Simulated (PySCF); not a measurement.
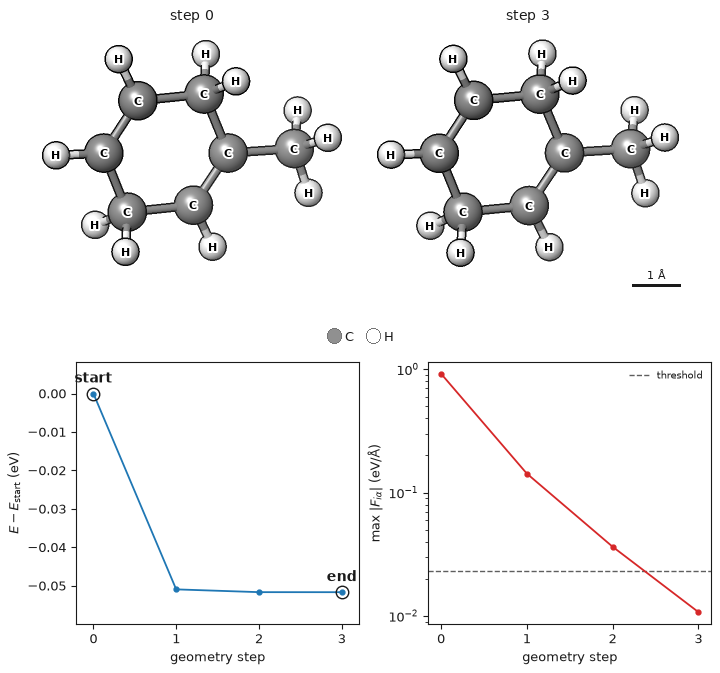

First and last geometry of a relaxation of C7H10, with the history of the run. Style: ball-and-stick. Shown at a tilt.

The start comes from GFN2-xTB.

Level of theory: PBE0-D3(BJ)/def2-SVP geometry optimisation, gas phase in PySCF 2.14.0, density-fitted response routines. 

Question: What do the curves and the structures tell?

Answer: It converged. Over 3 geometry steps the energy falls by 0.052 eV. The largest force component goes from 0.92 to 0.011 eV/Å. The largest move after the best rigid fit is that of an H atom, 0.032 Å. By element the largest moves are H 0.032 Å, C 0.013 Å. Some distances before and after: C–C 1.324 → 1.340 Å, C–H 1.090 → 1.104 Å. Bond angles that change, for instance: H–C–H 106.0° → 103.9°. The run took of the order of 30 core-seconds on a shared host.
